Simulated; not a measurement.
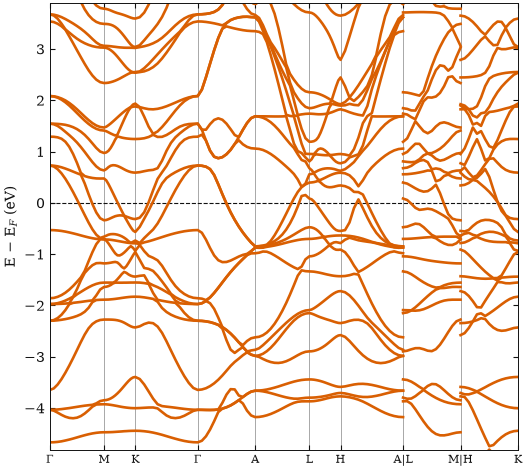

Band structure. Energies are counted from the Fermi level.

### What lattice type does the k path imply?

A hexagonal (primitive) lattice: the path Γ–M–K–Γ–A–L–H–A|L–M|H–K runs through the special points of its Brillouin zone.

Structure: Ta$_{4}$O, space group P-6m2, 5 atoms in the cell; a = 5.47 Å, b = 5.47 Å, c = 4.46 Å, α = 90.00°, β = 90.00°, γ = 120.00°.

DFT PBE, scalar-relativistic, plane waves, PAW, no spin polarisation, 12×12×8 k mesh, 420 eV cutoff, Gaussian smearing of 0.1 eV.

### Metal, semiconductor or insulator?

A metal: 3 bands cross the Fermi level along this path.

### On which lines of the path do bands cross the Fermi level?

Bands cross the Fermi level on every line of the path.

### Which levels at K lie nearest to the Fermi level?

At K the nearest levels lie 0.32 eV below and 0.59 eV above the Fermi level.

The structure is an invented one, so it need not be a known or stable phase. Spin-orbit coupling is left out, which matters for Ta.

The PBE single point behind this (5 atoms in its input) took 84 s of wall time on one thread of AMD EPYC 9R45 (Zen 5), with a peak memory of 0.77 GiB. The host was shared, so the time is rough. The program was a development build.
